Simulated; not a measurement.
# Run report: MgSn$_{2}$Se$_{3}$, geometry relaxation (part 1 of 3)

MgSn$_{2}$Se$_{3}$ (6 atoms in the cell), computed with DFT, PBEsol, plane waves, PAW, no spin polarisation.

The structure was built on a prototype by a generator; it need not be a known phase.

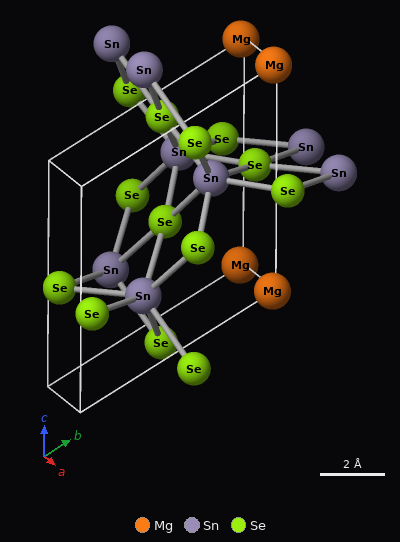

*The starting structure (ball-and-stick view of the cell of the calculation, set on other vectors, seen slightly off an axis; bonded neighbours outside the cell are drawn too). An atom can appear more than once, as a periodic image.*

## Input file
```yaml
crystal:
  lattice:
    - [7.452893475, -0.0242046155, -0.0010294029]
    - [-3.7474085442, 6.3684883821, 0.0649450346]
    - [-0.0005079922, 0.0367139776, 3.6310996286]
  atoms:
    - { symbol: Mg, position: [-0.0187312888, -0.0139839269, 0.0092055225] }
    - { symbol: Sn, position: [0.3267912123, 0.660831258, -0.0398581064] }
    - { symbol: Sn, position: [0.6655928734, 0.340549613, 0.0046733945] }
    - { symbol: Se, position: [0.5215645231, 0.0205721663, 0.4569605401] }
    - { symbol: Se, position: [-0.0242309366, 0.4828176801, 0.4925841631] }
    - { symbol: Se, position: [0.4913398421, 0.4806020087, 0.538095355] }
kpoints:
  mp_grid: { grid: [6, 6, 6] }
hamiltonian:
  xc: pbesol
scf:
  occupations: { method: fermi_dirac, width: 0.05 }
relax:
  f_tol: 0.01
  cell: {}
  max_steps: 120
output:
  write_density: true
  write_potential: true
  elf: true
  volumetric_format: npy
```

Launched with:
```bash
dft run input.yaml --threads 2 --pin off --max-ram 2211MiB --backend cpu --events-out ev --progress --plain --runs-dir out
```

## What the program printed
```
Engine: dft, x86_64-unknown-linux-gnu
Pseudopotentials: kind: paw
Pseudopotential: Mg, paw, valence charge 10, recommended cutoff 420 eV (normal), Mg.paw
Pseudopotential: Sn, paw, valence charge 14, recommended cutoff 420 eV (normal), Sn.paw
Pseudopotential: Se, paw, valence charge 16, recommended cutoff 420 eV (normal), Se.paw
Functional definition: PBEsol
  exchange = pbesol_x
  correlation = pbesol_c
Crystal: 6 atoms, lattice volume = 171.998 Å³
Basis set: ecut = 420 eV, 3357 PW (Γ), exchange–correlation on 100×100×50 points (8 copies of the dense FFT grid, shifted against one another)
Bands: 52, of which v1, the nominal top of the filled ones, is band 43 counted from 1 (42 counted from 0)
Symmetry: 1 space group operations
Space group: P1 (ITA 1), of the structure as read, at distance tolerance 5.6e-5 Å
k-points: 112 of 216 (time reversal used)
Non-local potential: Mg, projectors of the file, l = 0: 3, l = 1: 2, l = 2: 1
Non-local potential: Sn, projectors of the file, l = 0: 2, l = 1: 2, l = 2: 2, l = 3: 2
Non-local potential: Se, projectors of the file, l = 0: 2, l = 1: 2, l = 2: 3, l = 3: 1
PAW form: soft (Blöchl's): semilocal exchange-correlation on the pseudo side does not see the compensation charge
PAW frozen core: Mg, regenerated for the run's functional, and the local potential with it (the file was generated under x = pbe(κ = 0.804, μ = 0.2195149727645171), c = pbe(β = 0.06672455060314922))
PAW frozen core: Sn, regenerated for the run's functional, and the local potential with it (the file was generated under x = pbe(κ = 0.804, μ = 0.2195149727645171), c = pbe(β = 0.06672455060314922))
PAW frozen core: Se, regenerated for the run's functional, and the local potential with it (the file was generated under x = pbe(κ = 0.804, μ = 0.2195149727645171), c = pbe(β = 0.06672455060314922))
PAW one-centre angular grid: Mg, 110 points (default); XC on 64 Gauss nodes
PAW one-centre angular grid: Sn, 590 points (default); XC on 64 Gauss nodes
PAW one-centre angular grid: Se, 590 points (default); XC on 64 Gauss nodes
Initial density: superposition of atomic densities (neutral atoms: chi_scale 0, normalization atom), corrected by the library's trained network
Initial wavefunctions: pseudopotential atomic-orbital guess
Functional: x = pbesol(κ = 0.804, μ = 0.12345679012345678), c = pbesol(β = 0.046)
SCF iter   1: F=—  HF=-30084.395740 eV  |F-HF|=—  |Δ(HF+E_count)|=         —  Δρ=3.38e-3  dr2=2.17e-2  ethr=1.77e-3  ⟨swp⟩=6.8  Hψ=21918  notcnv=0  defer=54
preconditioner: auto → LDOS  [metal: Δε(μ)=0.040 eV  Ē_g=8.694 eV  σ=0.050 eV  W_gap=0.20  n_scr=40 (ndim 8)  ℏωp=15.0 eV  f_vac=0.028  D(μ)=2.10/eV (n_scr^D=6)  β→1.0]
SCF iter   2: F=—  HF=-30084.392010 eV  |F-HF|=—  |Δ(HF+E_count)|=   3.73e-3  Δρ=1.84e-3  dr2=8.37e-3  ethr=2.52e-5  ⟨swp⟩=2.0  Hψ=12318  notcnv=0  defer=227
SCF iter   3: F=—  HF=-30084.388981 eV  |F-HF|=—  |Δ(HF+E_count)|=   3.03e-3  Δρ=4.39e-4  dr2=6.36e-4  ethr=9.73e-6  ⟨swp⟩=2.0  Hψ=11009  notcnv=0  defer=227
SCF iter   4: F=—  HF=-30084.388959 eV  |F-HF|=—  |Δ(HF+E_count)|=   2.16e-5  Δρ=2.13e-4  dr2=1.48e-4  ethr=7.39e-7  ⟨swp⟩=2.0  Hψ=10313  notcnv=0  defer=227
SCF iter   5: F=—  HF=-30084.388915 eV  |F-HF|=—  |Δ(HF+E_count)|=   4.44e-5  Δρ=7.01e-5  dr2=1.75e-5  ethr=1.72e-7  ⟨swp⟩=2.0  Hψ=10314  notcnv=0  defer=227
SCF iter   6: F=—  HF=-30084.388923 eV  |F-HF|=—  |Δ(HF+E_count)|=   8.28e-6  Δρ=2.05e-5  dr2=1.54e-6  ethr=2.04e-8  ⟨swp⟩=2.0  Hψ=8299  notcnv=0  defer=227
SCF iter   7: F=—  HF=-30084.388923 eV  |F-HF|=—  |Δ(HF+E_count)|=   1.30e-7  Δρ=5.51e-6  dr2=1.06e-7  ethr=1.79e-9  ⟨swp⟩=2.0  Hψ=8313  notcnv=0  defer=227
SCF iter   8: F=-30084.388923 eV  HF=-30084.388923 eV  |F-HF|=2.83e-9  |Δ(HF+E_count)|=   1.07e-8  Δρ=1.74e-6  dr2=9.40e-9  ethr=1.16e-10  ⟨swp⟩=8.2  Hψ=36250  notcnv=0
SCF 1 converged in 8 iterations: F = -30084.388923 eV  dr2 = 9.40e-9
  greatest PAW one-centre occupation: 1.000 electrons in one spin orbital (limit 2), on the Mg atom at site 0 (counted from 0), in its partial waves of l = 0
relax step   1: F+E_penalty+E_count = -30084.38892269 eV  Δ(F+E_penalty+E_count) = +0.000e0 eV  max|allowed force component| = 1.188e0 eV/Å  Δτ_max = 0.0000 Å  P = +1.642 GPa  Ω = 171.998 Å³  (8 SCF iters, dr2 threshold 1.00e-7 eV, accepted)
Crystal: 6 atoms, lattice volume = 174.231 Å³
Basis set: ecut = 420 eV, 3415 PW (Γ), exchange–correlation on 100×100×50 points (8 copies of the dense FFT grid, shifted against one another)
Initial density: handed on by an earlier stage of this run
Initial wavefunctions: those handed on with the density
iter 1 solved again at ethr=1.65e-4 eV; its pass at ethr=3.10e-3 eV (dr2=1.42e-1 eV) is discarded
SCF iter   1: F=—  HF=-30084.634647 eV  |F-HF|=—  |Δ(HF+E_count)|=         —  Δρ=8.87e-3  dr2=1.44e-1  ethr=1.65e-4  ⟨swp⟩=2.3  Hψ=26544  notcnv=0
preconditioner: auto → LDOS  [metal: Δε(μ)=0.052 eV  Ē_g=8.628 eV  σ=0.050 eV  W_gap=0.25  n_scr=40 (ndim 8)  ℏωp=14.9 eV  f_vac=0.017  D(μ)=2.00/eV (n_scr^D=6)  β→1.0]
SCF iter   2: F=—  HF=-30084.641190 eV  |F-HF|=—  |Δ(HF+E_count)|=   6.54e-3  Δρ=5.36e-3  dr2=1.57e-1  ethr=1.65e-4  ⟨swp⟩=3.7  Hψ=12650  notcnv=0
SCF iter   3: F=—  HF=-30084.603118 eV  |F-HF|=—  |Δ(HF+E_count)|=   3.81e-2  Δρ=9.10e-4  dr2=2.85e-3  ethr=1.65e-4  ⟨swp⟩=3.2  Hψ=9028  notcnv=0  defer=27
SCF iter   4: F=—  HF=-30084.602817 eV  |F-HF|=—  |Δ(HF+E_count)|=   3.01e-4  Δρ=1.92e-4  dr2=1.07e-4  ethr=3.32e-6  ⟨swp⟩=2.8  Hψ=10276  notcnv=0  defer=27
SCF iter   5: F=—  HF=-30084.602800 eV  |F-HF|=—  |Δ(HF+E_count)|=   1.63e-5  Δρ=7.99e-5  dr2=2.32e-5  ethr=1.24e-7  ⟨swp⟩=2.0  Hψ=8446  notcnv=0  defer=27
SCF iter   6: F=—  HF=-30084.602796 eV  |F-HF|=—  |Δ(HF+E_count)|=   4.26e-6  Δρ=2.65e-5  dr2=3.46e-6  ethr=2.70e-8  ⟨swp⟩=2.0  Hψ=8444  notcnv=0  defer=27
SCF iter   7: F=—  HF=-30084.602796 eV  |F-HF|=—  |Δ(HF+E_count)|=   2.87e-7  Δρ=1.34e-5  dr2=8.36e-7  ethr=6.98e-10  ⟨swp⟩=9.8  Hψ=49067  notcnv=0
SCF iter   8: F=-30084.602796 eV  HF=-30084.602796 eV  |F-HF|=1.94e-8  |Δ(HF+E_count)|=   1.01e-7  Δρ=3.69e-6  dr2=4.61e-8  ethr=6.98e-10  ⟨swp⟩=9.0  Hψ=40821  notcnv=0
SCF 2 converged in 8 iterations: F = -30084.602796 eV  dr2 = 4.61e-8
  Residual-converged pass: ⟨swp⟩=1.1  Hψ=6282  notcnv=0  max |occ|·‖R‖ = 7.1e-9 eV (tolerance 1.0e-8 eV)  dr2=4.61e-8  dr2_onsite=2.95e-9  max |Δocc| = 6.6e-11
relax step   2: F+E_penalty+E_count = -30084.60279573 eV  Δ(F+E_penalty+E_count) = -2.139e-1 eV  max|allowed force component| = 3.939e-1 eV/Å  Δτ_max = 0.1961 Å  P = +0.264 GPa  Ω = 174.231 Å³  energy of the carried Pulay correction = -3.923e-4 eV  (8 SCF iters, dr2 threshold 6.00e-7 eV, accepted)
[... from here on the SCF iterations and repeated set-up lines of each step are left out, up to the last step ...]
SCF 3 converged in 7 iterations: F = -30084.689504 eV  dr2 = 1.09e-7
relax step   3: F+E_penalty+E_count = -30084.68950387 eV  Δ(F+E_penalty+E_count) = -8.671e-2 eV  max|allowed force component| = 1.526e-1 eV/Å  Δτ_max = 0.1299 Å  P = +0.069 GPa  Ω = 173.551 Å³  energy of the carried Pulay correction = -2.734e-4 eV  (7 SCF iters, dr2 threshold 6.00e-7 eV, accepted)
SCF 4 converged in 7 iterations: F = -30084.798476 eV  dr2 = 1.09e-7
relax step   4: F+E_penalty+E_count = -30084.79847566 eV  Δ(F+E_penalty+E_count) = -1.090e-1 eV  max|allowed force component| = 2.453e-1 eV/Å  Δτ_max = 0.1977 Å  P = -0.029 GPa  Ω = 172.328 Å³  energy of the carried Pulay correction = -5.818e-5 eV  (7 SCF iters, dr2 threshold 6.00e-7 eV, accepted)
SCF 5 converged in 7 iterations: F = -30084.979756 eV  dr2 = 2.73e-7
relax step   5: F+E_penalty+E_count = -30084.97975641 eV  Δ(F+E_penalty+E_count) = -1.813e-1 eV  max|allowed force component| = 4.186e-1 eV/Å  Δτ_max = 0.1985 Å  P = +0.031 GPa  Ω = 170.377 Å³  energy of the carried Pulay correction = +2.881e-4 eV  (7 SCF iters, dr2 threshold 6.00e-7 eV, accepted)
SCF 6 converged in 7 iterations: F = -30085.404891 eV  dr2 = 4.92e-7
relax step   6: F+E_penalty+E_count = -30085.40489107 eV  Δ(F+E_penalty+E_count) = -4.251e-1 eV  max|allowed force component| = 9.545e-1 eV/Å  Δτ_max = 0.1975 Å  P = +0.251 GPa  Ω = 167.458 Å³  energy of the carried Pulay correction = +8.138e-4 eV  (7 SCF iters, dr2 threshold 6.00e-7 eV, accepted)
SCF 7 converged in 7 iterations: F = -30086.094227 eV  dr2 = 3.19e-7
relax step   7: F+E_penalty+E_count = -30086.09422683 eV  Δ(F+E_penalty+E_count) = -6.893e-1 eV  max|allowed force component| = 1.013e0 eV/Å  Δτ_max = 0.1951 Å  P = +0.393 GPa  Ω = 164.245 Å³  energy of the carried Pulay correction = +1.403e-3 eV  (7 SCF iters, dr2 threshold 6.00e-7 eV, accepted)
SCF 8 converged in 7 iterations: F = -30086.695083 eV  dr2 = 3.43e-7
relax step   8: F+E_penalty+E_count = -30086.69508299 eV  Δ(F+E_penalty+E_count) = -6.009e-1 eV  max|allowed force component| = 9.203e-1 eV/Å  Δτ_max = 0.1948 Å  P = +0.842 GPa  Ω = 160.881 Å³  energy of the carried Pulay correction = +2.032e-3 eV  (7 SCF iters, dr2 threshold 6.00e-7 eV, accepted)
SCF 9 converged in 7 iterations: F = -30087.061806 eV  dr2 = 5.53e-7
relax step   9: F+E_penalty+E_count = -30087.06180558 eV  Δ(F+E_penalty+E_count) = -3.667e-1 eV  max|allowed force component| = 3.859e-1 eV/Å  Δτ_max = 0.1949 Å  P = +0.765 GPa  Ω = 158.764 Å³  energy of the carried Pulay correction = +2.434e-3 eV  (7 SCF iters, dr2 threshold 6.00e-7 eV, accepted)
SCF 10 converged in 7 iterations: F = -30087.176536 eV  dr2 = 2.11e-7
relax step  10: F+E_penalty+E_count = -30087.17653587 eV  Δ(F+E_penalty+E_count) = -1.147e-1 eV  max|allowed force component| = 2.794e-1 eV/Å  Δτ_max = 0.1652 Å  P = +0.226 GPa  Ω = 157.597 Å³  energy of the carried Pulay correction = +2.658e-3 eV  (7 SCF iters, dr2 threshold 6.00e-7 eV, accepted)
SCF 11 converged in 8 iterations: F = -30087.258731 eV  dr2 = 1.92e-7
relax step  11: F+E_penalty+E_count = -30087.25873130 eV  Δ(F+E_penalty+E_count) = -8.220e-2 eV  max|allowed force component| = 2.281e-1 eV/Å  Δτ_max = 0.1968 Å  P = -0.290 GPa  Ω = 156.565 Å³  energy of the carried Pulay correction = +2.858e-3 eV  (8 SCF iters, dr2 threshold 6.00e-7 eV, accepted)
SCF 12 converged in 7 iterations: F = -30087.363201 eV  dr2 = 5.94e-7
relax step  12: F+E_penalty+E_count = -30087.36320111 eV  Δ(F+E_penalty+E_count) = -1.045e-1 eV  max|allowed force component| = 1.933e-1 eV/Å  Δτ_max = 0.1960 Å  P = -0.202 GPa  Ω = 154.741 Å³  energy of the carried Pulay correction = +3.214e-3 eV  (7 SCF iters, dr2 threshold 6.00e-7 eV, accepted)
SCF 13 converged in 7 iterations: F = -30087.382990 eV  dr2 = 1.89e-7
relax step  13: F+E_penalty+E_count = -30087.38299020 eV  Δ(F+E_penalty+E_count) = -1.979e-2 eV  max|allowed force component| = 3.188e-1 eV/Å  Δτ_max = 0.1950 Å  P = +0.306 GPa  Ω = 153.708 Å³  energy of the carried Pulay correction = +3.417e-3 eV  (7 SCF iters, dr2 threshold 6.00e-7 eV, accepted)
SCF 14 converged in 9 iterations: F = -30087.427254 eV  dr2 = 1.52e-7
relax step  14: F+E_penalty+E_count = -30087.42725401 eV  Δ(F+E_penalty+E_count) = -4.426e-2 eV  max|allowed force component| = 2.203e-1 eV/Å  Δτ_max = 0.1099 Å  P = +0.318 GPa  Ω = 156.779 Å³  energy of the carried Pulay correction = +2.816e-3 eV  (9 SCF iters, dr2 threshold 6.00e-7 eV, accepted)
SCF 15 converged in 9 iterations: F = -30087.504033 eV  dr2 = 1.36e-7
relax step  15: F+E_penalty+E_count = -30087.50403251 eV  Δ(F+E_penalty+E_count) = -7.678e-2 eV  max|allowed force component| = 6.833e-2 eV/Å  Δτ_max = 0.1323 Å  P = -0.016 GPa  Ω = 158.939 Å³  energy of the carried Pulay correction = +2.401e-3 eV  (9 SCF iters, dr2 threshold 6.00e-7 eV, accepted)
SCF 16 converged in 7 iterations: F = -30087.567718 eV  dr2 = 1.39e-7
relax step  16: F+E_penalty+E_count = -30087.56771840 eV  Δ(F+E_penalty+E_count) = -6.369e-2 eV  max|allowed force component| = 2.806e-1 eV/Å  Δτ_max = 0.1241 Å  P = +0.446 GPa  Ω = 159.694 Å³  energy of the carried Pulay correction = +2.257e-3 eV  (7 SCF iters, dr2 threshold 6.00e-7 eV, accepted)
SCF 17 converged in 7 iterations: F = -30087.683829 eV  dr2 = 2.16e-7
relax step  17: F+E_penalty+E_count = -30087.68382916 eV  Δ(F+E_penalty+E_count) = -1.161e-1 eV  max|allowed force component| = 4.352e-1 eV/Å  Δτ_max = 0.1331 Å  P = +0.166 GPa  Ω = 158.408 Å³  energy of the carried Pulay correction = +2.503e-3 eV  (7 SCF iters, dr2 threshold 6.00e-7 eV, accepted)
SCF 18 converged in 7 iterations: F = -30087.877224 eV  dr2 = 8.24e-8
relax step  18: F+E_penalty+E_count = -30087.87722417 eV  Δ(F+E_penalty+E_count) = -1.934e-1 eV  max|allowed force component| = 3.168e-1 eV/Å  Δτ_max = 0.1666 Å  P = -0.039 GPa  Ω = 153.280 Å³  energy of the carried Pulay correction = +3.501e-3 eV  (7 SCF iters, dr2 threshold 6.00e-7 eV, accepted)
SCF 19 converged in 8 iterations: F = -30088.042877 eV  dr2 = 2.59e-8
relax step  19: F+E_penalty+E_count = -30088.04287653 eV  Δ(F+E_penalty+E_count) = -1.657e-1 eV  max|allowed force component| = 2.382e-1 eV/Å  Δτ_max = 0.1971 Å  P = +0.302 GPa  Ω = 147.190 Å³  energy of the carried Pulay correction = +4.729e-3 eV  (8 SCF iters, dr2 threshold 6.00e-7 eV, accepted)
SCF 20 converged in 7 iterations: F = -30088.035921 eV  dr2 = 1.97e-7
relax step  20: F+E_penalty+E_count = -30088.03592139 eV  Δ(F+E_penalty+E_count) = +6.955e-3 eV  max|allowed force component| = 2.997e-1 eV/Å  Δτ_max = 0.1950 Å  P = -0.394 GPa  Ω = 147.618 Å³  energy of the carried Pulay correction = +4.642e-3 eV  (7 SCF iters, dr2 threshold 6.00e-7 eV, rejected (line search))
SCF 21 converged in 11 iterations: F = -30088.086828 eV  dr2 = 8.54e-12
relax step  21: F+E_penalty+E_count = -30088.08682812 eV  Δ(F+E_penalty+E_count) = -4.395e-2 eV  max|allowed force component| = 1.015e-1 eV/Å  Δτ_max = 0.0975 Å  P = +0.082 GPa  Ω = 146.563 Å³  energy of the carried Pulay correction = +4.858e-3 eV  (11 SCF iters, accepted)
SCF 22 converged in 6 iterations: F = -30088.096962 eV  dr2 = 3.05e-7
relax step  22: F+E_penalty+E_count = -30088.09696242 eV  Δ(F+E_penalty+E_count) = -1.013e-2 eV  max|allowed force component| = 1.352e-1 eV/Å  Δτ_max = 0.1000 Å  P = +0.431 GPa  Ω = 145.050 Å³  energy of the carried Pulay correction = +5.172e-3 eV  (6 SCF iters, dr2 threshold 6.00e-7 eV, accepted)
SCF 23 converged in 6 iterations: F = -30088.099511 eV  dr2 = 1.90e-7
relax step  23: F+E_penalty+E_count = -30088.09951121 eV  Δ(F+E_penalty+E_count) = -2.549e-3 eV  max|allowed force component| = 5.602e-2 eV/Å  Δτ_max = 0.0595 Å  P = -0.205 GPa  Ω = 146.550 Å³  energy of the carried Pulay correction = +4.861e-3 eV  (6 SCF iters, dr2 threshold 6.00e-7 eV, accepted)
SCF 24 converged in 6 iterations: F = -30088.102593 eV  dr2 = 7.32e-8
relax step  24: F+E_penalty+E_count = -30088.10259302 eV  Δ(F+E_penalty+E_count) = -3.082e-3 eV  max|allowed force component| = 1.295e-2 eV/Å  Δτ_max = 0.0396 Å  P = -0.224 GPa  Ω = 146.163 Å³  energy of the carried Pulay correction = +4.941e-3 eV  (6 SCF iters, dr2 threshold 6.00e-7 eV, accepted)
SCF 25 converged in 5 iterations: F = -30088.104075 eV  dr2 = 2.26e-7
relax step  25: F+E_penalty+E_count = -30088.10407510 eV  Δ(F+E_penalty+E_count) = -1.482e-3 eV  max|allowed force component| = 1.454e-2 eV/Å  Δτ_max = 0.0064 Å  P = +0.241 GPa  Ω = 145.388 Å³  energy of the carried Pulay correction = +5.102e-3 eV  (5 SCF iters, dr2 threshold 6.00e-7 eV, accepted)
SCF 26 converged in 4 iterations: F = -30088.104648 eV  dr2 = 2.07e-7
relax step  26: F+E_penalty+E_count = -30088.10464778 eV  Δ(F+E_penalty+E_count) = -5.727e-4 eV  max|allowed force component| = 7.842e-4 eV/Å  Δτ_max = 0.0041 Å  P = +0.023 GPa  Ω = 145.800 Å³  energy of the carried Pulay correction = +5.016e-3 eV  (4 SCF iters, dr2 threshold 4.17e-7 eV, accepted)
SCF 27 converged in 8 iterations: F = -30088.185499 eV  dr2 = 1.39e-11
relax step  27: F+E_penalty+E_count = -30088.18549913 eV  Δ(F+E_penalty+E_count) = -8.085e-2 eV  max|allowed force component| = 2.021e-3 eV/Å  Δτ_max = 0.0000 Å  P = +0.780 GPa  Ω = 145.800 Å³  stress off target by 2.22e0 GPa  SCF on the basis re-selected at this cell (its energy is not comparable with the rows above)  (8 SCF iters)
SCF 28 converged in 5 iterations: F = -30088.220149 eV  dr2 = 5.33e-7
relax step  28: F+E_penalty+E_count = -30088.22014853 eV  Δ(F+E_penalty+E_count) = -3.465e-2 eV  max|allowed force component| = 8.714e-3 eV/Å  Δτ_max = 0.0029 Å  P = +0.350 GPa  Ω = 147.001 Å³  energy of the carried Pulay correction = -1.677e-4 eV  (5 SCF iters, dr2 threshold 6.00e-7 eV, accepted)
SCF 29 converged in 5 iterations: F = -30088.227148 eV  dr2 = 5.64e-7
relax step  29: F+E_penalty+E_count = -30088.22714768 eV  Δ(F+E_penalty+E_count) = -6.999e-3 eV  max|allowed force component| = 6.621e-3 eV/Å  Δτ_max = 0.0060 Å  P = -0.005 GPa  Ω = 147.939 Å³  energy of the carried Pulay correction = -2.986e-4 eV  (5 SCF iters, dr2 threshold 6.00e-7 eV, accepted)
SCF 30 converged in 6 iterations: F = -30088.227190 eV  dr2 = 5.83e-9
relax step  30: F+E_penalty+E_count = -30088.22718973 eV  Δ(F+E_penalty+E_count) = -4.204e-5 eV  max|allowed force component| = 5.346e-3 eV/Å  Δτ_max = 0.0042 Å  P = +0.016 GPa  Ω = 147.864 Å³  energy of the carried Pulay correction = -2.883e-4 eV  (6 SCF iters, dr2 threshold 1.75e-8 eV, accepted)
Basis set: ecut = 420 eV, 2883 PW (Γ), exchange–correlation on 96×96×60 points (8 copies of the dense FFT grid, shifted against one another)
iter 1 solved again at ethr=8.36e-8 eV; its pass at ethr=3.10e-3 eV (dr2=7.19e-5 eV) is discarded
```

Run time: the PBEsol relaxation behind this (6 atoms in its input) needed 15 min of wall time on 2 threads of Intel Xeon 6975P-C (Granite Rapids), with a peak memory of 0.99 GiB. The host was shared, and the program was a development build.
